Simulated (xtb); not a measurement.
**C2H7Al (SMILES [CH3][AlH][CH3]) at GFN1-xTB**

Aim: the energy change on altering one bond length of C2H7Al at GFN1-xTB, from 2 runs. 

The calculation is run with xtb 6.7.1.

3 further runs of the same task are left out: 3 set aside as unsound or not needed.

## 1. Starting point

C2H7Al has 10 atoms, charge 0, and is taken as a singlet. SMILES: `[CH3][AlH][CH3]`. The coordinates come from a PBE0-D4/def2-TZVP relaxation.

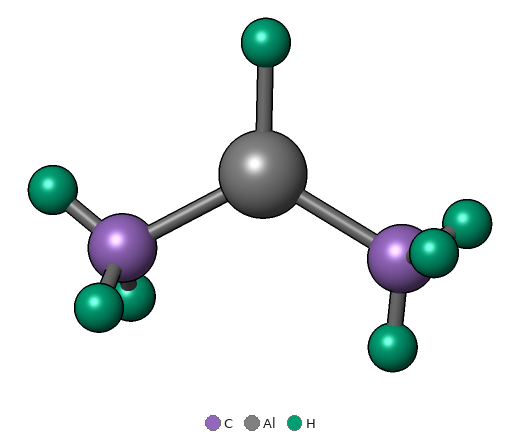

The structure, seen from a chosen angle (carbon purple, aluminium grey, hydrogen teal).

## 2. Energy and forces at GFN1-xTB

Contents of .CHRG:

```
0
```

Contents of .UHF:

```
0
```

Contents of coord:

```
$coord
     -2.303765118531      1.745351048704     -1.480222473419  c
      0.938815938714      0.041196029517     -1.013649093249  al
      1.708123444049     -1.793350092270      2.097029080497  c
     -3.881497459981      0.440684132263     -1.173897868618  h
     -2.526563828625      2.586090201550     -3.351996199861  h
     -2.532799924836      3.257320921017     -0.082392059034  h
      3.034333238312      0.148910418621     -3.177007560721  h
      0.130391102599     -1.851931602133      3.427963190071  h
      2.271261829188     -3.743358480271      1.689982073253  h
      3.318925992680     -0.927666554579      3.069860089455  h
$end
```

The run is started by

```console
$ xtb --grad --gfn 1 --json -- coord | tee out.txt
```

The log of the run:

```text
* xtb version 6.7.1
[...]
          :  # basis functions                  32          :
[...]
          :  # electrons                        18          :
[...]
          :  Hamiltonian                  GFN1-xTB          :
[...]
          :  net charge                          0          :
          :  unpaired electrons                  0          :
[...]
   *** convergence criteria satisfied after 8 iterations ***
[...]
         ::                     SUMMARY                     ::
         :::::::::::::::::::::::::::::::::::::::::::::::::::::
         :: total energy              -9.250001624461 Eh    ::
         :: gradient norm              0.012872563434 Eh/a0 ::
         :: HOMO-LUMO gap              5.593870314324 eV    ::
         ::.................................................::
         :: SCC energy                -9.363882900970 Eh    ::
         :: -> electrostatic           0.005640985558 Eh    ::
         :: repulsion energy           0.116132034722 Eh    ::
         :: dispersion energy         -0.002250758214 Eh    ::
         :: halogen bond corr.         0.000000000000 Eh    ::
         :: add. restraining           0.000000000000 Eh    ::
         :: total charge              -0.000000000000 e     ::
         :::::::::::::::::::::::::::::::::::::::::::::::::::::
[...]
         9        2.0000           -0.4078135             -11.0972 (HOMO)
        10                         -0.2022425              -5.5033 (LUMO)
[...]
     #   Z sym  total        # sym  WBO       # sym  WBO       # sym  WBO
 ---------------------------------------------------------------------------
     1   6      3.914 --     5      0.939     4      0.931     6      0.929
                             2      0.926     3      0.108
     2  13      3.005 --     1      0.926     3      0.924     7      0.816
     3   6      3.911 --     8      0.936     9      0.932    10      0.930
                             2      0.924     1      0.108
     4   1      0.997 --     1      0.931
     5   1      0.998 --     1      0.939
     6   1      0.997 --     1      0.929
     7   1      0.976 --     2      0.816
     8   1      0.997 --     3      0.936
     9   1      0.997 --     3      0.932
    10   1      0.997 --     3      0.930
 ---------------------------------------------------------------------------
[...]
          | TOTAL ENERGY               -9.250001624461 Eh   |
          | GRADIENT NORM               0.012872563434 Eh/α |
          | HOMO-LUMO GAP               5.593870314324 eV   |
           -------------------------------------------------
[...]
```

Standard error:

```text
normal termination of xtb
```

It took 0.03 s on 1 thread of Arm Neoverse N1, shared host.

## 3. The distorted shape

Contents of struc.xyz:

```xyz
10
C2H7Al
C     -1.390679     1.013774    -0.807988
Al     0.496800     0.021800    -0.536400
C      0.903900    -0.949000     1.109700
H     -2.225579     0.323374    -0.645888
H     -1.508579     1.458674    -1.798488
H     -1.511879     1.813874    -0.068288
H      1.605700     0.078800    -1.681200
H      0.069000    -0.980000     1.814000
H      1.201900    -1.980900     0.894300
H      1.756300    -0.490900     1.624500
```

The run is started by

```console
$ xtb struc.xyz -c 0 --grad --gfn1 -v -P 1 > out.txt 2> xtb.err
```

The log of the run, cut to the lines that bear on the results:

```text
* xtb version 6.7.1
[...]
[WARNING] Please study the warnings concerning your input carefully
-1- prog_main_parseArguments: The use of '--gfn1' is discouraged, please use '--gfn 1' next time
########################################################################
[...]
          :  # basis functions                  32          :
[...]
          :  # electrons                        18          :
[...]
          :  Hamiltonian                  GFN1-xTB          :
[...]
          :  net charge                          0          :
          :  unpaired electrons                  0          :
[...]
   *** convergence criteria satisfied after 8 iterations ***
[...]
         ::                     SUMMARY                     ::
         :::::::::::::::::::::::::::::::::::::::::::::::::::::
         :: total energy              -9.246166140643 Eh    ::
         :: gradient norm              0.037595569131 Eh/a0 ::
         :: HOMO-LUMO gap              4.925918046196 eV    ::
         ::.................................................::
         :: HOMO orbital eigv.       -11.074369509249 eV    ::
         :: LUMO orbital eigv.        -6.148451463054 eV    ::
         ::.................................................::
         :: SCC energy                -9.353982322942 Eh    ::
         :: -> electrostatic           0.005426884052 Eh    ::
         :: repulsion energy           0.110012568162 Eh    ::
         :: dispersion energy         -0.002196385863 Eh    ::
         :: halogen bond corr.         0.000000000000 Eh    ::
         :: add. restraining           0.000000000000 Eh    ::
         :: total charge              -0.000000000000 e     ::
         ::.................................................::
[...]
         9        2.0000           -0.4069756             -11.0744 (HOMO)
        10                         -0.2259514              -6.1485 (LUMO)
[...]
          | TOTAL ENERGY               -9.246166140643 Eh   |
          | GRADIENT NORM               0.037595569131 Eh/α |
          | HOMO-LUMO GAP               4.925918046196 eV   |
           -------------------------------------------------
[...]
```

Standard error:

```text
normal termination of xtb
```

Wall time 0.03 s (1 thread of Arm Neoverse N1, shared host).

## 4. Summary of results

At GFN1-xTB:

| quantity | value |
| --- | --- |
| first shape: total energy | -9.25000 Eh |
| first shape: dipole moment | 1.24 D |
| first shape: HOMO energy | -11.10 eV |
| first shape: LUMO energy | -5.50 eV |
| first shape: HOMO–LUMO gap | 5.59 eV |
| first shape: dispersion energy | -5.91 kJ/mol |
| first shape: largest force on an atom | 0.503 eV/Å |
| distorted shape: total energy | -9.24617 Eh |
| distorted shape: dipole moment | 1.17 D |
| distorted shape: HOMO energy | -11.07 eV |
| distorted shape: LUMO energy | -6.15 eV |
| distorted shape: HOMO–LUMO gap | 4.93 eV |
| distorted shape: dispersion energy | -5.77 kJ/mol |
| distorted shape: largest force on an atom | 1.419 eV/Å |
| energy change with the C1–Al2 bond stretched from 1.954 to 2.149 Å | 0.104 eV |

What this shows: With the C1–Al2 bond stretched from 1.954 to 2.149 Å the energy rises by 0.10 eV (10.1 kJ/mol). The first shape isn't relaxed at this level, so the change isn't measured from a minimum. The largest force (first shape) is 0.50 eV/Å: the shape isn't a stationary point for this species at this level. Mulliken charges (first shape) run from -0.23 on C3 to +0.33 on Al2. Mulliken charges (distorted shape) run from -0.24 on C1 to +0.32 on Al2.
